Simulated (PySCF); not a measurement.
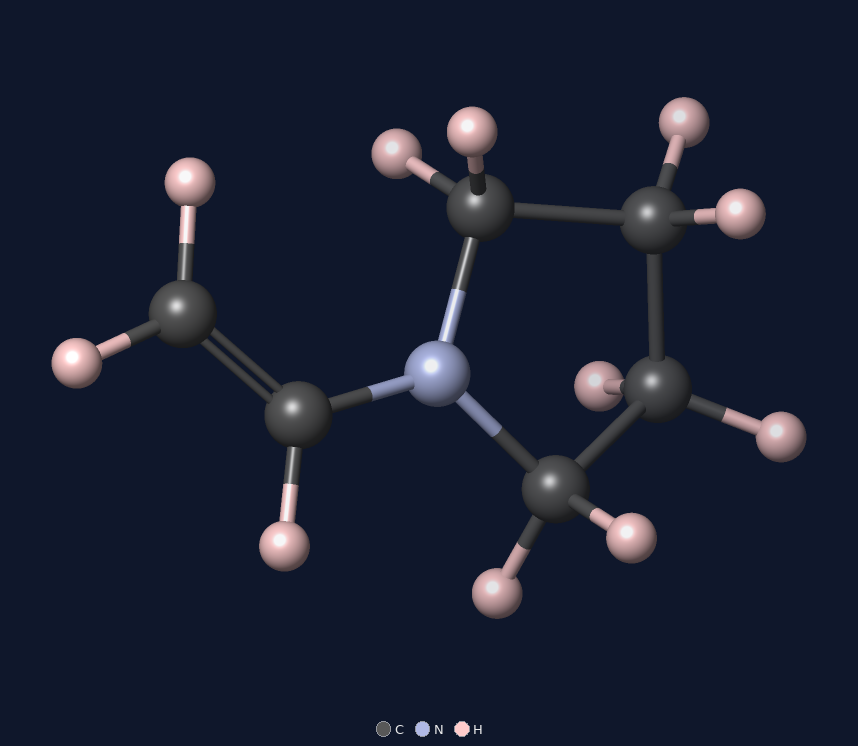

Rendered structure (ball-and-stick style).

The computed structure is the end point of a PBE0-D3(BJ)/def2-SVP optimisation. No frequency run is at hand to confirm it as a minimum.

What does the picture show?

The molecule is C₆H₁₁N. Its SMILES string is `C=CN1CCCC1`. Independent rings (smallest set): 1 of 5 members. Among its groups: alkene. The point group is C1. Coordination: 2 C trigonal planar; 1 N trigonal planar; 4 C tetrahedral.

The parts below concern this one geometry. Atoms keep their numbers from picture to picture.

Ring current

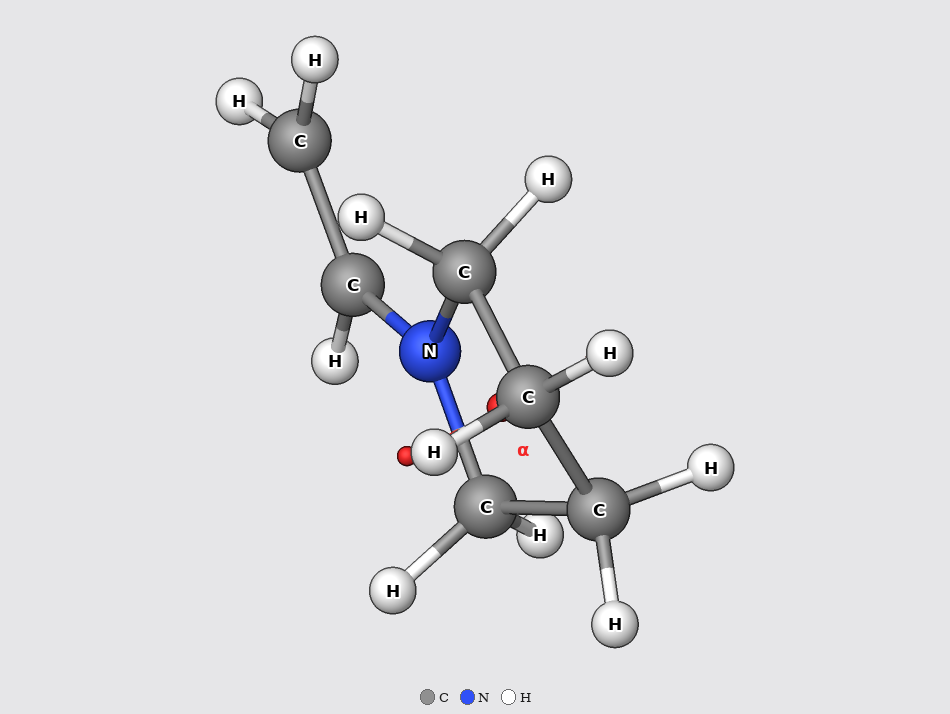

The small points mark where nucleus-independent chemical shifts (NICS) were computed: at the centre of each lettered ring and 1 Å above and below it. No frequency run is at hand to confirm it as a minimum. Properties computed with GIAO PBE/pcSseg-1 NMR shielding, non-relativistic, gas phase (PySCF 2.14.0).

Give NICS(0), NICS(1) and the out-of-plane component NICS(1)zz for each ring (means of the two sides).

| ring | members | NICS(0) | NICS(1) | NICS(1)zz |
| --- | --- | --- | --- | --- |
| α | C4N | −6.9 | −3.3 | −3.6 |

Values in ppm.

Question: What do the values say about the ring currents?

Answer: Ring α: weak, as in a non-aromatic ring. NICS is one index among several.

Levels of theory compared

No frequency run is at hand to confirm it as a minimum. Program: PySCF 2.14.0.

Compare HOMO energy (eV) at these levels: B3LYP/pcJ-1; CAM-B3LYP/def2-SVPD; PBE/pcSseg-1; PBE0/pcSseg-1.

| level | HOMO energy (eV) |
| --- | --- |
| B3LYP/pcJ-1 | −5.08 |
| CAM-B3LYP/def2-SVPD | −6.61 |
| PBE/pcSseg-1 | −4.21 |
| PBE0/pcSseg-1 | −5.29 |

Spin–spin coupling

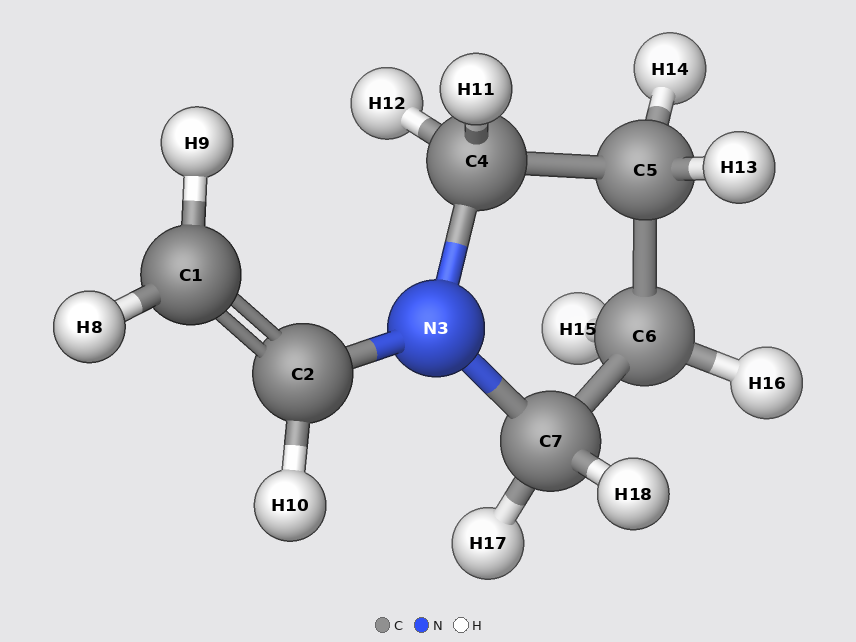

No frequency run is at hand to confirm it as a minimum. Properties computed with B3LYP/pcJ-1 indirect spin-spin coupling, non-relativistic, gas phase (PySCF 2.14.0). Isotopes: 13C, 1H, 15N.

Give the spin–spin coupling constants of these pairs, with the number of bonds between them: C2/N3, N3/C4, N3/C7, C1/N3, N3/H10, N3/H17, N3/H11, N3/C6, N3/C5, N3/H9, N3/H8, N3/H14, N3/H16.

```json
{"pair": "C2, N3", "bonds apart": "1", "J (Hz)": "−18.2"}
{"pair": "N3, C4", "bonds apart": "1", "J (Hz)": "−13.4"}
{"pair": "N3, C7", "bonds apart": "1", "J (Hz)": "−15.0"}
{"pair": "C1, N3", "bonds apart": "2", "J (Hz)": "−1.8"}
{"pair": "N3, H10", "bonds apart": "2", "J (Hz)": "−3.6"}
{"pair": "N3, H17", "bonds apart": "2", "J (Hz)": "−0.8"}
{"pair": "N3, H11", "bonds apart": "2", "J (Hz)": "−0.6"}
{"pair": "N3, C6", "bonds apart": "2", "J (Hz)": "−2.2"}
{"pair": "N3, C5", "bonds apart": "2", "J (Hz)": "−2.2"}
{"pair": "N3, H9", "bonds apart": "3", "J (Hz)": "−2.4"}
{"pair": "N3, H8", "bonds apart": "3", "J (Hz)": "−6.2"}
{"pair": "N3, H14", "bonds apart": "3", "J (Hz)": "−4.9"}
{"pair": "N3, H16", "bonds apart": "3", "J (Hz)": "−5.5"}
```

NMR shielding

The questions are on isotropic NMR shieldings of the C atoms. No frequency run is at hand to confirm it as a minimum. Level of theory: GIAO PBE/pcSseg-1 NMR shielding, non-relativistic, gas phase (PySCF 2.14.0).

Question: Which C atom is the most shielded (lowest chemical shift)?

Answer: C5 (150.0 ppm).

Question: Which C atom is the least shielded (highest chemical shift)?

Answer: C2 (42.8 ppm).

Question: How wide is the range of C shifts?

Answer: 107.2 ppm.

List the isotropic NMR shieldings of the C atoms.

| atom | σ (ppm) |
| --- | --- |
| C1 | 102.0 |
| C2 | 42.8 |
| C4 | 132.4 |
| C5 | 150.0 |
| C6 | 149.9 |
| C7 | 126.0 |

Wall time of the runs with 18 atoms in the input: PBE0/pcSseg-1 NMR shielding, 18 s; PBE/pcSseg-1 NMR shielding, 28 s; PBE0-D3(BJ)/def2-SVP geometry optimisation, 43 s; B3LYP/pcJ-1 indirect spin-spin coupling, 72 s; TDDFT CAM-B3LYP/def2-SVPD, 75 s. They ran on one thread (processor not recorded). The times give a sense of scale, and aren't a controlled comparison.
